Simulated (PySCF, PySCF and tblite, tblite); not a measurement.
# C5H6O: conformers and averaged spectra

Aim: find the conformers of C5H6O (`C=C=CC(C)=O`), weigh them, and average their properties.

Programs: PySCF 2.14.0 with density-fitted response routines of our own, and tblite 0.8.0. All values are computed, except where a source is named. Atoms count from 0 throughout.

### 1 The molecule as given

12 atoms, charge 0, multiplicity 1; geometry from: MMFF94s geometry.

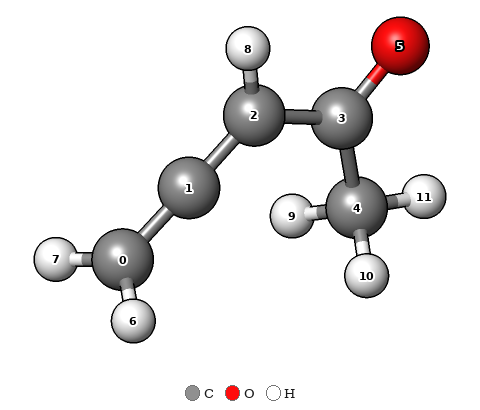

The starting geometry (carbon grey, oxygen red, hydrogen white), atoms numbered.

### 2 GFN2-xTB relaxation, conformer 1

The job: settings as JSON, then the geometry in Å.

```
{"job": {"xc": "GFN2-xTB", "basis": "xTB", "kind": "relax"}, "charge": 0, "multiplicity": 1}
C      2.107700    -0.372100    -0.849600
C      1.078300    -0.681400    -0.114600
C      0.081500    -1.015800     0.646500
C     -1.162500    -0.190200     0.729200
C     -1.269000     1.071500    -0.057000
O     -2.077400    -0.581100     1.468700
H      2.907900     0.240500    -0.458800
H      2.173200    -0.714600    -1.868700
H      0.094800    -1.917900     1.244000
H     -1.203200     0.850400    -1.128200
H     -0.487800     1.772800     0.233700
H     -2.242400     1.537400     0.128700
```

Run with:

```
$ OMP_NUM_THREADS=1 python ens_run.py task.json out
```

This one command runs the whole study; its stages follow in the order run.

Standard output:

```text
step      E/eV     max force
  0    -482.79996    2.500
  1    -482.80561    2.568
  2    -482.85790    0.514
  3    -482.86073    0.473
  4    -482.86552    0.217
  5    -482.86941    0.172
  6    -482.87045    0.112
  7    -482.87166    0.117
  8    -482.87253    0.092
  9    -482.87325    0.073
 10    -482.87375    0.078
 11    -482.87421    0.075
 12    -482.87459    0.060
 13    -482.87490    0.054
 14    -482.87515    0.039
 15    -482.87515    0.039
 16    -482.87526    0.034
 17    -482.87540    0.103
 18    -482.87550    0.046
 19    -482.87555    0.040
 20    -482.87574    0.021
 21    -482.87584    0.039
 22    -482.87592    0.031
 23    -482.87606    0.037
 24    -482.87625    0.048
 25    -482.87650    0.058
 26    -482.87676    0.057
 27    -482.87702    0.064
 28    -482.87730    0.067
 29    -482.87758    0.050
 30    -482.87779    0.035
 31    -482.87790    0.025
 32    -482.87795    0.021
 33    -482.87799    0.018
 34    -482.87802    0.016
 35    -482.87805    0.012
 36    -482.87806    0.009
 37    -482.87807    0.010
 38    -482.87808    0.008
 39    -482.87809    0.005
 40    -482.87809    0.004
 41    -482.87809    0.005
 42    -482.87809    0.005
 43    -482.87809    0.004
```

The energy fell by 0.078 eV, and the atoms moved 0.06 Å (root mean square).

**GFN2-xTB relaxation, conformer 2**

The job: settings as JSON, then the geometry in Å.

```
{"job": {"xc": "GFN2-xTB", "basis": "xTB", "kind": "relax"}, "charge": 0, "multiplicity": 1}
C      2.752000     0.241000     0.351400
C      1.449300     0.113800     0.414200
C      0.172000    -0.028600     0.487300
C     -0.678100    -0.016000    -0.750300
C     -2.163400    -0.186700    -0.544200
O     -0.192700     0.082100    -1.866600
H      3.229200     0.351100    -0.616100
H      3.361200     0.259600     1.251000
H     -0.325500    -0.150300     1.440100
H     -2.689700     0.528200    -1.189100
H     -2.458200     0.013800     0.480800
H     -2.454800    -1.208600    -0.813900
```

Standard output:

```text
step      E/eV     max force
  0    -481.04507    3.144
  1    -481.05716    4.653
  2    -481.15307    0.806
  3    -481.17046    0.459
  4    -481.18807    0.466
  5    -481.24395    0.889
  6    -481.29750    1.277
  7    -481.38202    1.691
  8    -481.52389    1.383
  9    -481.93383    1.312
 10    -482.01218    1.652
 11    -482.13455    1.055
 12    -482.28898    1.266
 13    -482.38765    1.163
 14    -482.51485    0.915
 15    -482.60770    0.752
 16    -482.66265    0.647
 17    -482.69459    0.510
 18    -482.71422    0.456
 19    -482.74239    0.454
 20    -482.75603    0.586
 21    -482.77577    0.403
 22    -482.79153    0.302
 23    -482.80644    0.278
 24    -482.81637    0.230
 25    -482.82329    0.253
 26    -482.82869    0.165
 27    -482.83237    0.149
 28    -482.83454    0.124
 29    -482.83620    0.115
 30    -482.83777    0.109
 31    -482.83914    0.118
 32    -482.84037    0.111
 33    -482.84138    0.063
 34    -482.84213    0.077
 35    -482.84254    0.040
 36    -482.84254    0.040
 37    -482.84264    0.031
 38    -482.84286    0.077
 39    -482.84292    0.054
 40    -482.84299    0.039
 41    -482.84317    0.033
 42    -482.84334    0.045
 43    -482.84358    0.057
 44    -482.84382    0.061
 45    -482.84416    0.060
 46    -482.84463    0.066
 47    -482.84524    0.069
 48    -482.84580    0.063
 49    -482.84624    0.060
 50    -482.84667    0.057
 51    -482.84712    0.067
 52    -482.84759    0.068
 53    -482.84808    0.065
 54    -482.84862    0.072
 55    -482.84920    0.075
 56    -482.84982    0.073
 57    -482.85047    0.065
 58    -482.85115    0.069
 59    -482.85181    0.073
 60    -482.85181    0.121
 61    -482.85265    0.054
 62    -482.85292    0.037
 63    -482.85318    0.033
 64    -482.85331    0.026
 65    -482.85341    0.017
 66    -482.85347    0.019
 67    -482.85351    0.020
 68    -482.85355    0.019
 69    -482.85358    0.014
 70    -482.85360    0.013
 71    -482.85361    0.014
 72    -482.85364    0.019
 73    -482.85367    0.021
 74    -482.85371    0.017
 75    -482.85374    0.016
 76    -482.85377    0.017
 77    -482.85381    0.021
 78    -482.85384    0.015
 79    -482.85386    0.011
 80    -482.85388    0.012
 81    -482.85390    0.015
 82    -482.85393    0.015
 83    -482.85394    0.008
 84    -482.85395    0.006
 85    -482.85395    0.005
 86    -482.85395    0.005
 87    -482.85396    0.004
```

The energy fell by 1.809 eV, and the atoms moved 0.54 Å (root mean square).

### 3 Shieldings, conformer 1: KT2/pcSseg-1 in water

The job: settings as JSON, then the geometry in Å.

```
{"job": {"xc": "KT2", "basis": "pcSseg-1", "solvent": "water", "kind": "nmr", "pop": true}, "charge": 0, "multiplicity": 1}
C      2.059056    -0.334349    -0.849120
C      1.066403    -0.678337    -0.099224
C      0.051882    -1.007815     0.651147
C     -1.189892    -0.216820     0.763862
C     -1.237456     1.044737    -0.062181
O     -2.100207    -0.571202     1.476019
H      2.863474     0.281215    -0.480080
H      2.135978    -0.659520    -1.874105
H      0.078031    -1.910935     1.246705
H     -1.119909     0.798554    -1.115056
H     -0.419888     1.702262     0.224459
H     -2.186274     1.551525     0.091547
```

Standard output:

```text
coarse grid: 10240 points
cycle   1  E = -273.6228413084  dE =  7.875e-01  |g| = 8.975e-01  |ddm| = 3.395e+00
cycle   2  E = -272.8919321085  dE =  7.309e-01  |g| = 1.993e+00  |ddm| = 4.160e+00
cycle   3  E = -273.7544453203  dE = -8.625e-01  |g| = 3.443e-01  |ddm| = 3.633e+00
cycle   4  E = -273.7834810167  dE = -2.904e-02  |g| = 9.106e-02  |ddm| = 4.384e-01
cycle   5  E = -273.7847172335  dE = -1.236e-03  |g| = 5.972e-02  |ddm| = 1.031e-01
cycle   6  E = -273.7856114812  dE = -8.942e-04  |g| = 1.129e-02  |ddm| = 5.114e-02
cycle   7  E = -273.7856422990  dE = -3.082e-05  |g| = 3.785e-03  |ddm| = 1.086e-02
cycle   8  E = -273.7856459277  dE = -3.629e-06  |g| = 3.357e-04  |ddm| = 4.174e-03
final grid: 99480 points
cycle   9  E = -273.8264480748  dE = -1.835e-04  |g| = 1.180e-02  |ddm| = 7.567e-02
cycle  10  E = -273.8264250305  dE =  2.304e-05  |g| = 1.464e-02  |ddm| = 2.308e-02
cycle  11  E = -273.8264774632  dE = -5.243e-05  |g| = 5.727e-03  |ddm| = 1.575e-02
cycle  12  E = -273.8264843002  dE = -6.837e-06  |g| = 6.168e-04  |ddm| = 6.399e-03
cycle  13  E = -273.8264843585  dE = -5.830e-08  |g| = 3.399e-04  |ddm| = 9.743e-04
cycle  14  E = -273.8264843889  dE = -3.045e-08  |g| = 7.488e-05  |ddm| = 3.705e-04
cycle  15  E = -273.8264843902  dE = -1.308e-09  |g| = 2.769e-05  |ddm| = 9.007e-05
cycle  16  E = -273.8264843904  dE = -2.024e-10  |g| = 2.513e-06  |ddm| = 3.010e-05
converged SCF energy = -273.8264843904

GIAO shielding tensors (ppm)
atom      isotropic    diamagn.    paramagn.     s11        s22        s33       span
  0 C      108.429     266.350    -157.921     27.151    130.600    167.538    140.387
  1 C      -28.593     262.884    -291.476    -56.419    -38.579      9.220     65.639
  2 C       92.852     259.036    -166.184     38.069    110.126    130.360     92.291
  3 C       -5.999     250.991    -256.990    -75.984    -40.960     98.946    174.930
  4 C      156.279     253.195     -96.917    138.134    142.264    188.438     50.305
  5 O     -257.811     401.949    -659.760   -770.031   -305.889    302.486   1072.517
  6 H       26.032      29.981      -3.950     24.394     24.635     29.066      4.672
  7 H       26.031      29.983      -3.952     24.395     24.635     29.062      4.667
  8 H       25.953      30.830      -4.877     23.759     26.563     27.538      3.779
  9 H       28.803      31.323      -2.520     25.108     29.356     31.943      6.835
 10 H       28.800      31.333      -2.533     25.101     29.365     31.934      6.832
 11 H       29.874      28.919       0.956     27.058     28.030     34.534      7.476
```

Run time: 20 s. Hardware: 1 thread of Arm Neoverse N1, shared host; peak memory 0.65 GiB.

Key values: HOMO -6.01 eV, LUMO -2.37 eV; dipole 4.84 D.

The fields below are evaluated on a grid from the run's orbitals.

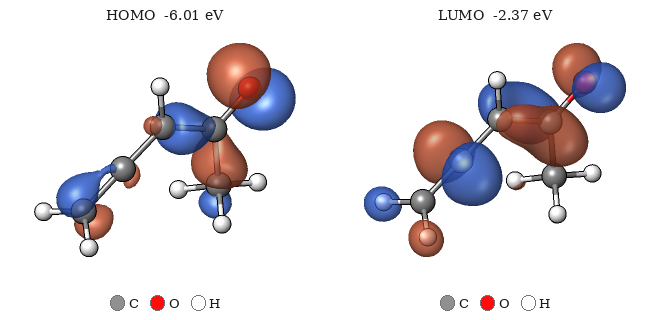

Frontier orbitals at KT2/pcSseg-1; each surface holds 70 % of the orbital's density, blue and red mark the sign.

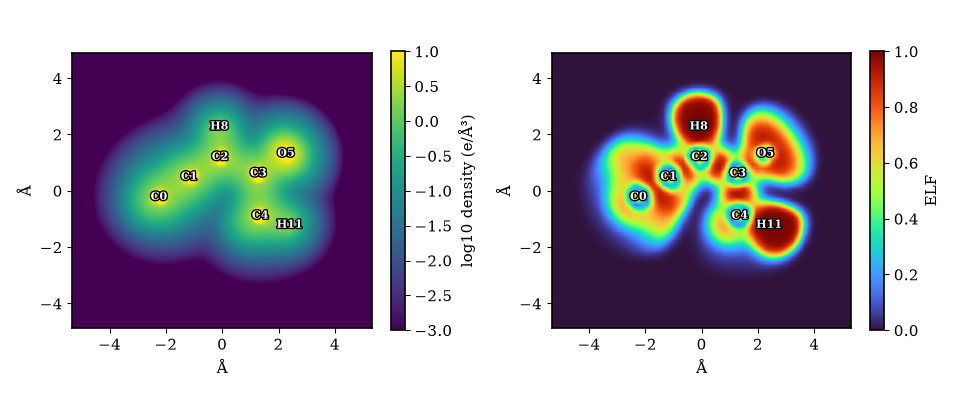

Density (left) and ELF (right) in a plane through or near 8 of the atoms.

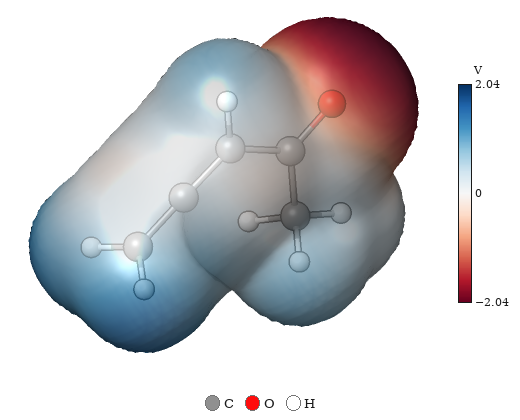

The potential that a unit positive charge feels on the 0.002 e/bohr³ surface, from -2.04 V near O5 to 1.56 V near H6.

### 4 Single-point energy, conformer 1: PBE0/def2-SVP in water

Changed since step 3:

```diff
@@ -1,2 +1,2 @@
-{"job": {"xc": "KT2", "basis": "pcSseg-1", "solvent": "water", "kind": "nmr", "pop": true}, "charge": 0, "multiplicity": 1}
+{"job": {"xc": "PBE0", "basis": "def2-SVP", "solvent": "water", "kind": "sp"}, "charge": 0, "multiplicity": 1}
 C      2.059056    -0.334349    -0.849120
```

Standard output:

```text
coarse grid: 10240 points
cycle   1  E = -268.6319955381  dE =  8.386e-01  |g| = 7.549e-01  |ddm| = 3.848e+00
cycle   2  E = -268.3620849748  dE =  2.699e-01  |g| = 1.395e+00  |ddm| = 2.665e+00
cycle   3  E = -268.7441513915  dE = -3.821e-01  |g| = 1.354e-01  |ddm| = 1.993e+00
cycle   4  E = -268.7486514272  dE = -4.500e-03  |g| = 3.814e-02  |ddm| = 1.723e-01
cycle   5  E = -268.7489815139  dE = -3.301e-04  |g| = 1.277e-02  |ddm| = 4.294e-02
cycle   6  E = -268.7490189719  dE = -3.746e-05  |g| = 3.671e-03  |ddm| = 1.273e-02
cycle   7  E = -268.7490219817  dE = -3.010e-06  |g| = 1.214e-03  |ddm| = 4.055e-03
final grid: 99480 points
cycle   8  E = -268.7958477458  dE = -1.012e-05  |g| = 1.080e-02  |ddm| = 2.702e-02
cycle   9  E = -268.7957979059  dE =  4.984e-05  |g| = 1.936e-02  |ddm| = 2.876e-02
cycle  10  E = -268.7958722439  dE = -7.434e-05  |g| = 1.688e-03  |ddm| = 1.974e-02
cycle  11  E = -268.7958728824  dE = -6.385e-07  |g| = 2.174e-04  |ddm| = 1.635e-03
cycle  12  E = -268.7958728935  dE = -1.110e-08  |g| = 8.941e-05  |ddm| = 2.897e-04
cycle  13  E = -268.7958728956  dE = -2.043e-09  |g| = 2.135e-05  |ddm| = 9.423e-05
cycle  14  E = -268.7958728957  dE = -1.078e-10  |g| = 5.030e-06  |ddm| = 2.651e-05
converged SCF energy = -268.7958728957
```

Wall time 5.9 s (1 thread of Arm Neoverse N1, shared host); peak memory 0.61 GiB.

This run: HOMO -7.24 eV, LUMO -1.32 eV; dipole 4.76 D.

### 5 Shieldings, conformer 2: KT2/pcSseg-1 in water

The job: settings as JSON, then the geometry in Å.

```
{"job": {"xc": "KT2", "basis": "pcSseg-1", "solvent": "water", "kind": "nmr", "pop": false}, "charge": 0, "multiplicity": 1}
C      2.732155     0.188899     0.355605
C      1.465414    -0.047893     0.384355
C      0.176311    -0.259411     0.370176
C     -0.693911     0.228959    -0.719362
C     -2.151262    -0.118540    -0.523746
O     -0.289693     0.847253    -1.675692
H      3.426525    -0.491375    -0.109614
H      3.152126     1.076577     0.799611
H     -0.300272    -0.806179     1.171921
H     -2.739505     0.263519    -1.353662
H     -2.509784     0.316541     0.407286
H     -2.266905    -1.199038    -0.462167
```

Standard output:

```text
coarse grid: 10240 points
cycle   1  E = -273.6183041572  dE =  7.867e-01  |g| = 9.049e-01  |ddm| = 3.440e+00
cycle   2  E = -272.9009902827  dE =  7.173e-01  |g| = 1.987e+00  |ddm| = 4.189e+00
cycle   3  E = -273.7566569077  dE = -8.557e-01  |g| = 3.223e-01  |ddm| = 3.668e+00
cycle   4  E = -273.7819052021  dE = -2.525e-02  |g| = 7.966e-02  |ddm| = 3.598e-01
cycle   5  E = -273.7831866000  dE = -1.281e-03  |g| = 3.786e-02  |ddm| = 7.687e-02
cycle   6  E = -273.7835276188  dE = -3.410e-04  |g| = 1.106e-02  |ddm| = 3.311e-02
cycle   7  E = -273.7835562763  dE = -2.866e-05  |g| = 4.040e-03  |ddm| = 1.120e-02
cycle   8  E = -273.7835604381  dE = -4.162e-06  |g| = 8.002e-04  |ddm| = 4.389e-03
final grid: 99480 points
cycle   9  E = -273.8242603411  dE = -1.801e-04  |g| = 1.218e-02  |ddm| = 8.093e-02
cycle  10  E = -273.8242358250  dE =  2.452e-05  |g| = 1.506e-02  |ddm| = 2.544e-02
cycle  11  E = -273.8242926016  dE = -5.678e-05  |g| = 5.464e-03  |ddm| = 1.645e-02
cycle  12  E = -273.8242990892  dE = -6.488e-06  |g| = 6.116e-04  |ddm| = 5.337e-03
cycle  13  E = -273.8242991327  dE = -4.350e-08  |g| = 4.080e-04  |ddm| = 1.076e-03
cycle  14  E = -273.8242991760  dE = -4.325e-08  |g| = 6.021e-05  |ddm| = 4.074e-04
cycle  15  E = -273.8242991767  dE = -7.203e-10  |g| = 2.837e-05  |ddm| = 7.833e-05
converged SCF energy = -273.8242991767

GIAO shielding tensors (ppm)
atom      isotropic    diamagn.    paramagn.     s11        s22        s33       span
  0 C      108.963     266.068    -157.105     20.208    138.244    168.438    148.231
  1 C      -24.493     258.993    -283.485    -46.157    -38.157     10.836     56.993
  2 C       96.208     266.800    -170.592     27.466    123.995    137.163    109.696
  3 C       -5.219     247.954    -253.172    -78.317    -32.691     95.352    173.669
  4 C      150.894     254.188    -103.294    129.204    133.023    190.455     61.252
  5 O     -219.440     404.617    -624.057   -689.847   -310.235    341.762   1031.609
  6 H       26.040      29.360      -3.320     24.203     24.469     29.449      5.246
  7 H       26.036      29.731      -3.695     24.217     24.459     29.433      5.216
  8 H       25.410      32.838      -7.428     22.918     24.161     29.150      6.232
  9 H       29.915      28.908       1.007     27.080     28.071     34.595      7.514
 10 H       29.005      29.768      -0.763     26.196     28.570     32.248      6.052
 11 H       29.004      29.566      -0.562     26.192     28.572     32.247      6.055
```

It took 12 s on 1 thread of Arm Neoverse N1, shared host; peak memory 0.66 GiB.

Key values: HOMO -6.04 eV, LUMO -2.41 eV; dipole 3.51 D.

### 6 Single-point energy, conformer 2: PBE0/def2-SVP in water

Changed since step 5:

```diff
@@ -1,2 +1,2 @@
-{"job": {"xc": "KT2", "basis": "pcSseg-1", "solvent": "water", "kind": "nmr", "pop": false}, "charge": 0, "multiplicity": 1}
+{"job": {"xc": "PBE0", "basis": "def2-SVP", "solvent": "water", "kind": "sp"}, "charge": 0, "multiplicity": 1}
 C      2.732155     0.188899     0.355605
```

Standard output:

```text
coarse grid: 10240 points
cycle   1  E = -268.6295617945  dE =  8.358e-01  |g| = 7.594e-01  |ddm| = 3.852e+00
cycle   2  E = -268.3577160062  dE =  2.718e-01  |g| = 1.403e+00  |ddm| = 3.217e+00
cycle   3  E = -268.7435750109  dE = -3.859e-01  |g| = 1.306e-01  |ddm| = 2.423e+00
cycle   4  E = -268.7477201637  dE = -4.145e-03  |g| = 3.798e-02  |ddm| = 1.643e-01
cycle   5  E = -268.7480458912  dE = -3.257e-04  |g| = 1.254e-02  |ddm| = 4.484e-02
cycle   6  E = -268.7480847288  dE = -3.884e-05  |g| = 3.112e-03  |ddm| = 1.354e-02
cycle   7  E = -268.7480868954  dE = -2.167e-06  |g| = 1.278e-03  |ddm| = 3.680e-03
final grid: 99480 points
cycle   8  E = -268.7948676518  dE = -8.780e-06  |g| = 1.072e-02  |ddm| = 2.660e-02
cycle   9  E = -268.7948202691  dE =  4.738e-05  |g| = 1.898e-02  |ddm| = 3.256e-02
cycle  10  E = -268.7948921076  dE = -7.184e-05  |g| = 1.688e-03  |ddm| = 2.233e-02
cycle  11  E = -268.7948927583  dE = -6.507e-07  |g| = 2.346e-04  |ddm| = 1.705e-03
cycle  12  E = -268.7948927718  dE = -1.351e-08  |g| = 7.355e-05  |ddm| = 3.108e-04
cycle  13  E = -268.7948927732  dE = -1.360e-09  |g| = 2.135e-05  |ddm| = 9.197e-05
cycle  14  E = -268.7948927733  dE = -1.143e-10  |g| = 3.303e-06  |ddm| = 2.420e-05
converged SCF energy = -268.7948927733
```

It took 5.7 s on 1 thread of Arm Neoverse N1, shared host; peak memory 0.6 GiB.

Key values: HOMO -7.31 eV, LUMO -1.34 eV; dipole 3.48 D.

(Part 1 of 3 ends here.)
